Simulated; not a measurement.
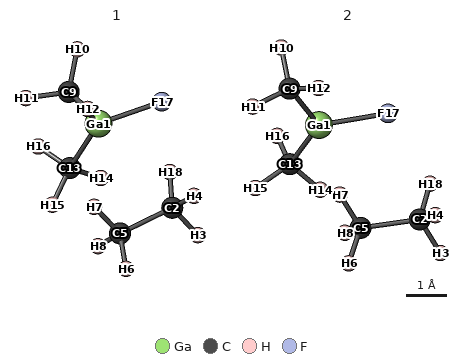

Two geometries of C$_{4}$H$_{12}$FGa, drawn at one scale. One is the start of a relaxation, the other its converged end. The picture is a ball-and-stick view, seen from a free direction.

Method: RKS PBE/def2-SVP. Settings: no spin polarisation; force threshold 0.03 eV/Å; at most 50 steps.

Which geometry has the lower energy?

Structure 2 is the relaxed one. The run was meant to prepare an end point of a later path (reaction) calculation, from a guessed geometry; whether the relaxed structure still is that end point isn't judged here. After 18 geometry steps the energy has fallen by 3.38 kcal/mol. Largest force component: 1.4 eV/Å at the start, 0.0082 eV/Å at the end. The forces were under the threshold at step 11 (counted from 0), but the run went on from there. The largest moves after the best rigid fit, 0.85 Å, are those of H15 and H18. Largest moves by element: H 0.85 Å, C 0.55 Å, F 0.38 Å, Ga 0.27 Å. Some distances before and after: Ga1–H18 2.335 → 3.359 Å, Ga1–F17 1.746 → 1.800 Å, Ga1–C13 1.974 → 1.969 Å. Among the angles between lasting bonds that change: C5–C2–H18 115.7° → 110.6°, H3–C2–H18 105.5° → 108.0°. Among other motions, groups turn about Ga1–C9 by about 35°.

Run time: the PBE/def2-SVP relaxation behind this (18 atoms in its input) took 37 s of wall time on 4 threads of Arm Neoverse V2, with a peak memory of 0.24 GiB. Command: `dft run input.yaml --threads 4 --pin off --max-ram 5120MiB --backend cpu --events-out ev --progress --plain --runs-dir out`. The host was shared with other jobs. The program was a development build.
